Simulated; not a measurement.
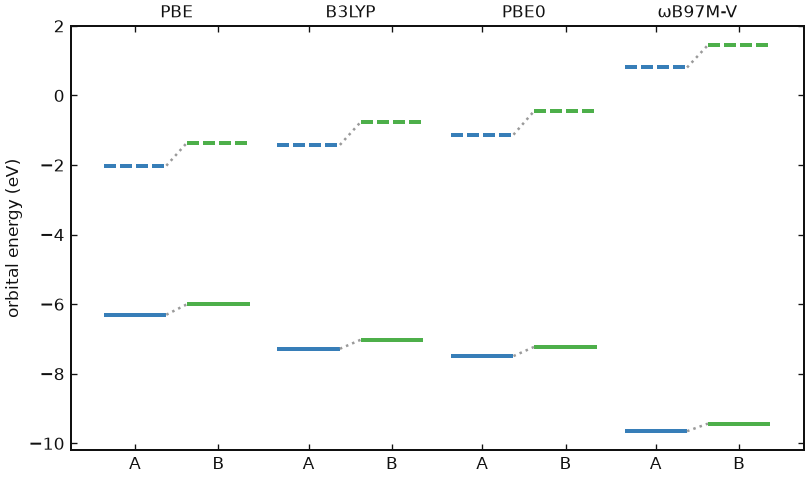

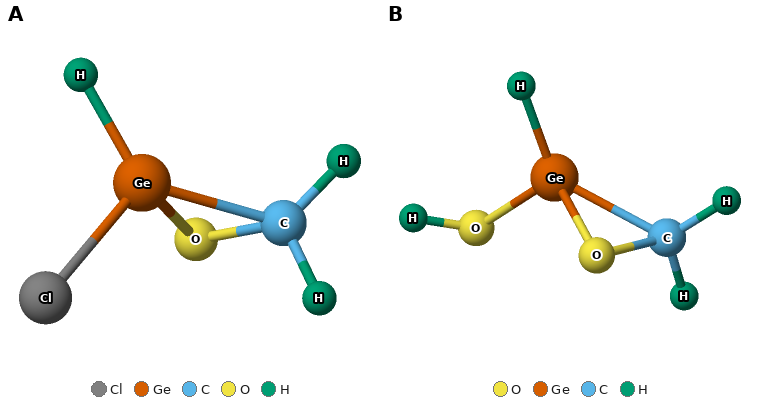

One change: A, CH₃ClGeO (SMILES [Cl][Ge@H]1[CH2][O]1), becomes B, CH₄GeO₂ (SMILES [OH][Ge@@H]1[CH2][O]1). Cl on Ge is replaced by OH. HOMO (solid) and LUMO (dashed) computed in def2-TZVPP at PBE0-D4/def2-TZVP geometries, both minima by their frequencies, gas phase. Empty levels above zero depend strongly on the basis.

**What does the change do to HOMO and LUMO?**

PBE: the HOMO rises by 0.30 eV, the LUMO rises by 0.67 eV, and the separation goes from 4.28 to 4.65 eV. B3LYP: the HOMO rises by 0.26 eV, the LUMO rises by 0.66 eV, and the separation goes from 5.86 to 6.26 eV. PBE0: the HOMO rises by 0.27 eV, the LUMO rises by 0.69 eV, and the separation goes from 6.36 to 6.78 eV. ωB97M-V: the HOMO rises by 0.22 eV, the LUMO rises by 0.64 eV, and the separation goes from 10.46 to 10.88 eV.

**Do the functionals agree on the effect?**

They agree on the direction for both levels; the HOMO shift lies between 0.22 and 0.30 eV and the LUMO shift between 0.64 and 0.69 eV, while the separations themselves differ by up to 6.2 eV between functionals.
